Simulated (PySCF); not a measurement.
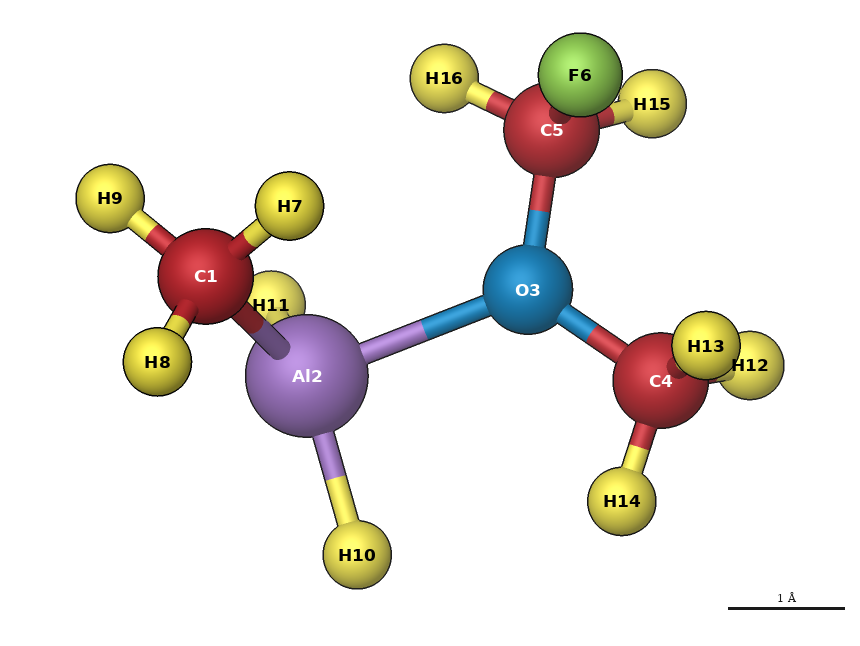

Orthographic view with a scale bar. Computed geometry: PBE0-D3(BJ)/def2-SVP optimisation. No frequency run is at hand to confirm it as a minimum.

Reconstruct the coordinates (Å) as seen: x to the right, y up, z towards the viewer, origin at the mean of the atomic positions.

```xyz
16
C3H10AlFO
C   -2.10   0.07   1.00
Al  -1.23  -0.79  -0.56
O    0.68  -0.05  -0.39
C    1.82  -0.83  -0.06
C    0.88   1.33  -0.43
F    1.13   1.81   0.81
H   -1.38   0.68   1.57
H   -2.52  -0.67   1.70
H   -2.93   0.74   0.71
H   -0.80  -2.33  -0.47
H   -1.54  -0.18  -2.01
H    2.59  -0.70  -0.84
H    2.21  -0.53   0.92
H    1.49  -1.87  -0.03
H    1.75   1.56  -1.08
H   -0.04   1.78  -0.83
```

Run time: the PBE0-D3(BJ)/def2-SVP geometry optimisation behind this (16 atoms in its input) took 62 s on one thread (processor not recorded).
